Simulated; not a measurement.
## A ladder of methods for BNH4 (BH2(NH2))

The species is BNH4 (6 atoms), meant as a singlet with charge 0. SMILES: `[H]B([H])N`. The shape is that of a GFN2-xTB optimisation.

```xyz
6

B     0.3419    0.5951    0.0037
H     1.3301    0.6743    0.6274
H    -0.0786    1.4968   -0.6141
N    -0.3454   -0.5987   -0.0039
H    -1.1993   -0.7506   -0.5151
H    -0.0488   -1.4170    0.5020
```

Quantity: the energy change with the B1–H2 bond stretched from 1.171 to 2.342 Å, in eV. The values are calculated.

```json
{"level": "SVWN5/STO-3G (restricted)", "kind": "LDA", "program": "unnamed code", "value (eV)": "5.48", "less FCI/STO-3G": "+0.68", "CPU time (all runs)": "1.1 s"}
{"level": "PBE/STO-3G (restricted)", "kind": "GGA", "program": "unnamed code", "value (eV)": "5.28", "less FCI/STO-3G": "+0.48", "CPU time (all runs)": "1.7 s"}
{"level": "BHLYP/STO-3G (restricted)", "kind": "global hybrid", "program": "unnamed code", "value (eV)": "6.32", "less FCI/STO-3G": "+1.52", "CPU time (all runs)": "1.5 s"}
{"level": "r2SCAN0/STO-3G (restricted)", "kind": "hybrid meta-GGA", "program": "unnamed code", "value (eV)": "6.06", "less FCI/STO-3G": "+1.26", "CPU time (all runs)": "3.6 s"}
{"level": "B2PLYP/STO-3G (restricted)", "kind": "double hybrid", "program": "unnamed code", "value (eV)": "5.78", "less FCI/STO-3G": "+0.98", "CPU time (all runs)": "2.1 s"}
{"level": "CCSD(T)/STO-3G (restricted)", "kind": "coupled cluster or CI", "program": "unnamed code", "value (eV)": "4.80", "less FCI/STO-3G": "0.00", "CPU time (all runs)": "0.21 s"}
{"level": "CCSDTQ/STO-3G (restricted)", "kind": "coupled cluster or CI", "program": "unnamed code", "value (eV)": "4.80", "less FCI/STO-3G": "0.00", "CPU time (all runs)": "5.2 s"}
{"level": "FCI/STO-3G", "kind": "exact in the basis", "program": "unnamed code", "value (eV)": "4.80", "less FCI/STO-3G": "0.00", "CPU time (all runs)": "7.4 s"}
```

FCI/STO-3G is exact within its basis and frozen core, so for wave-function methods in that basis the difference is their error; functionals converge differently with the basis, so for them it is only a difference. The first shape isn't each level's own minimum. The values span 4.80 to 6.32 eV. All rows use very small basis sets, so even the best lies far from the true value. CPU times are rough (shared hosts): they show what a rung costs within a factor of a few.

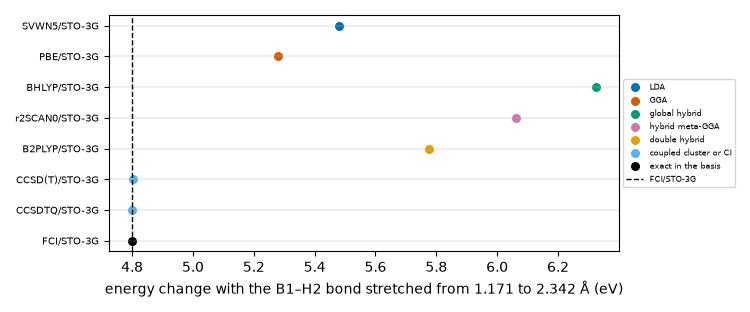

The values of the table, level by level.

Hardware used for the timed runs behind this: one thread of Arm Neoverse V1. The machines were shared with other jobs. The program was a development build.
